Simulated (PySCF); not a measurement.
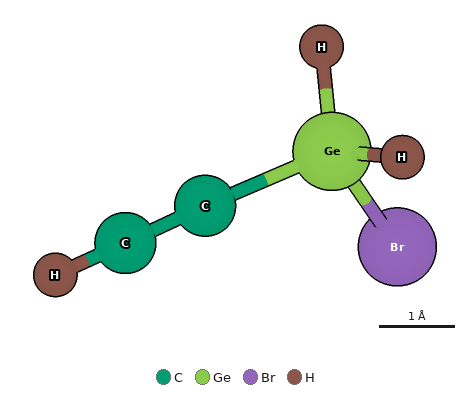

Fig. 1: The structure as given in the input (ball-and-stick view, seen at a tilt). Sticks mark near contacts. Bond lengths as drawn: Br–Ge 2.27 Å, C–C 1.20 Å, C–Ge 1.90 Å, C–H 1.05 Å and Ge–H 1.50 to 1.51 Å.

## Run report: C₂H₃BrGe, spin–spin coupling calculation

- system: C₂H₃BrGe, SMILES C#[C][GeH2][Br]
- method: LC-wPBE/def2-TZVP indirect spin-spin coupling, non-relativistic, gas phase (PySCF 2.14.0)

Some settings of this run were made unusual or wrong on purpose. The geometry comes from this level: GFN2-xTB.

Input:
```
{"job": {"kind": "j", "xc": "LC-wPBE", "basis": "def2-TZVP", "scf": {"guess": "1e", "max_cycle": 57}}, "charge": 0, "multiplicity": 1}
C      1.895017     0.238473     0.730402
C      0.780358     0.002211     0.344671
Ge    -0.980775    -0.297315    -0.297069
Br    -1.593943     1.542071    -1.480628
H      2.872117     0.433610     1.071988
H     -1.952799    -0.443900     0.842691
H     -1.016642    -1.470246    -1.239132
```

The first line tells a small driver script what to run in PySCF; the rest is the geometry in Å.

Machine: 1 CPU thread, shared host.

Launch command:
```bash
OMP_NUM_THREADS=1 python <driver script> task.json out
```

Output:
```
final grid: 64648 points
cycle   1  E = -3646.9515798590  dE =  8.792e+02  |g| = 3.776e+01  |ddm| = 3.831e+02
cycle   2  E = -4492.5693517475  dE = -8.456e+02  |g| = 2.027e+01  |ddm| = 4.113e+02
cycle   3  E = -4557.8377660035  dE = -6.527e+01  |g| = 1.690e+01  |ddm| = 2.258e+02
cycle   4  E = -4525.5410817243  dE =  3.230e+01  |g| = 2.338e+01  |ddm| = 2.161e+02
cycle   5  E = -4665.4806423815  dE = -1.399e+02  |g| = 1.547e+01  |ddm| = 3.403e+01
cycle   6  E = -4689.3769815793  dE = -2.390e+01  |g| = 1.305e+01  |ddm| = 7.232e+00
cycle   7  E = -4703.0351469364  dE = -1.366e+01  |g| = 1.076e+01  |ddm| = 3.693e+00
cycle   8  E = -4723.8166677769  dE = -2.078e+01  |g| = 6.136e+00  |ddm| = 4.203e+00
cycle   9  E = -4704.6199261293  dE =  1.920e+01  |g| = 6.693e+00  |ddm| = 4.618e+01
cycle  10  E = -4726.5790565875  dE = -2.196e+01  |g| = 2.700e+00  |ddm| = 4.651e+01
cycle  11  E = -4728.2945672079  dE = -1.716e+00  |g| = 8.721e-01  |ddm| = 2.849e+00
cycle  12  E = -4728.4654923179  dE = -1.709e-01  |g| = 2.200e-01  |ddm| = 1.105e+00
cycle  13  E = -4728.4738735492  dE = -8.381e-03  |g| = 1.656e-01  |ddm| = 2.845e-01
cycle  14  E = -4728.4803086003  dE = -6.435e-03  |g| = 3.818e-02  |ddm| = 1.364e-01
cycle  15  E = -4728.4807839016  dE = -4.753e-04  |g| = 1.058e-02  |ddm| = 5.306e-02
cycle  16  E = -4728.4808380387  dE = -5.414e-05  |g| = 4.383e-03  |ddm| = 1.644e-02
cycle  17  E = -4728.4808564902  dE = -1.845e-05  |g| = 1.438e-03  |ddm| = 1.041e-02
cycle  18  E = -4728.4808595105  dE = -3.020e-06  |g| = 5.452e-04  |ddm| = 3.353e-03
cycle  19  E = -4728.4808598760  dE = -3.654e-07  |g| = 2.843e-04  |ddm| = 1.278e-03
cycle  20  E = -4728.4808599123  dE = -3.636e-08  |g| = 6.776e-05  |ddm| = 4.332e-04
cycle  21  E = -4728.4808599148  dE = -2.514e-09  |g| = 2.426e-05  |ddm| = 1.685e-04
cycle  22  E = -4728.4808599150  dE = -2.046e-10  |g| = 5.115e-06  |ddm| = 6.610e-05
converged SCF energy = -4728.4808599150

Indirect spin-spin couplings (Hz)
  i      j    bonds     total        FC       PSO       DSO        SD
  0 C    1 C    1    160.095   138.621     8.409     0.144    12.921
  0 C    4 H    1    218.972   220.496    -2.289     0.512     0.253
  0 C    5 H    3      3.519     3.565     0.463    -0.466    -0.043
  0 C    6 H    3      3.568     3.612     0.465    -0.466    -0.044
  1 C    4 H    2     49.917    43.426     6.222    -1.036     1.305
  1 C    5 H    2     13.066    13.530     0.032    -0.554     0.058
  1 C    6 H    2     13.086    13.547     0.030    -0.550     0.059
  4 H    5 H    4     -1.836    -1.272     0.890    -1.483     0.030
  4 H    6 H    4     -1.821    -1.259     0.890    -1.482     0.030
  5 H    6 H    2     15.303    18.843     1.298    -4.895     0.058
```

Outcome:

| quantity | value |
| --- | --- |
| outcome | converged |
| total energy | −4728.480860 hartree |
| HOMO | −11.02 eV |
| LUMO | 1.31 eV |
| dipole moment | 1.82 D |
| wall time | 34 s |
| peak memory | 0.72 GiB |

What went wrong:

Some settings of this run were drawn to be unusual or wrong. It converged; results that depend on the unusual settings are not reference values. Spin–orbit coupling is left out, which matters for the heavy atoms.

Hardware used: one thread of AMD EPYC 9R14. The machine was shared with other jobs.
